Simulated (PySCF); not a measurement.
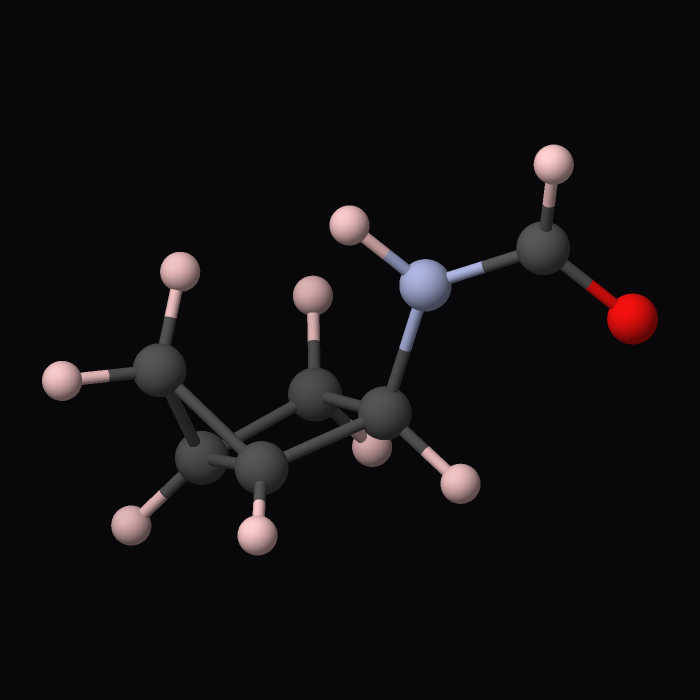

A ball-and-stick model of a molecule. Colours: oxygen red, carbon dark grey, nitrogen light blue, hydrogen pink.

Geometry: a frame of a GFN2-xTB molecular-dynamics simulation, not a minimum.

Description:

The molecule is C₆H₉NO. SMILES: `O=CN[C@@H]1C[C@@H]2C[C@@H]21`. Independent rings (smallest set): 1 of 3 members, 1 of 4 members. Among its groups: amide. Coordination, clear cases only: 1 C trigonal planar; 1 N trigonal planar.

Timing: the PBE0/pcSseg-1 NMR shielding run behind this (17 atoms in its input) took 74 s of wall time on one thread (processor not recorded).
